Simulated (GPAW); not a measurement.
# Calculation of the molecule and its ions of SiO₂

The run: calculation of the molecule and its ions of SiO₂. Method and program: revPBE/real-space grid, scalar-relativistic datasets (GPAW 26.7.0).

The geometry comes from this level: GFN2-xTB.

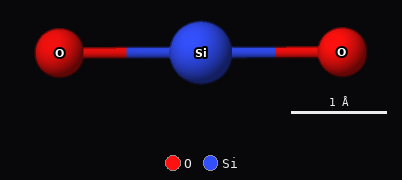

The structure (ball-and-stick view, seen on its broad side).

Input file (ipea.py)
```python
from ase.io import read
from gpaw import GPAW

# Structure
mol = read("o2si.xyz")
mol.center(vacuum=4.5)

energies = {}
for name, charge, unpaired in [("neutral", 0, 0), ("oxidised", 1, 1)]:
    mol.set_initial_magnetic_moments([unpaired / len(mol)] * len(mol))
    dft = GPAW(mode="fd",
               xc="revPBE",
               symmetry="off",
               occupations={"name": "fermi-dirac", "width": 0.0, "fixmagmom": unpaired > 0},
               charge=charge,
               h=0.18,
               maxiter=100,
               txt=f'{name}.txt')
    mol.calc = dft
    energies[name] = mol.get_potential_energy()
    print(f'{name:10} {energies[name]:12.5f} eV')

ip = energies["oxidised"] - energies["neutral"]
print(f"Vertical IP: {ip:.3f} eV")
```

File o2si.xyz
```
3

O      0.691230     1.217290     0.513740
Si    -0.000730     0.000440    -0.000160
O     -0.690510    -1.217740    -0.513580
```

Run as:
```bash
python ipea.py
```

The program's output
```
neutral       -17.87629 eV
oxidised       -5.55924 eV
Vertical IP: 12.317 eV
```

Key numbers

- outcome: converged
- ionisation energy: 12.32 eV
- hardware: 1 thread of Arm Neoverse V1, 24 GiB of memory available, shared host
- wall time: 1.7 min
- peak memory: 0.75 GiB
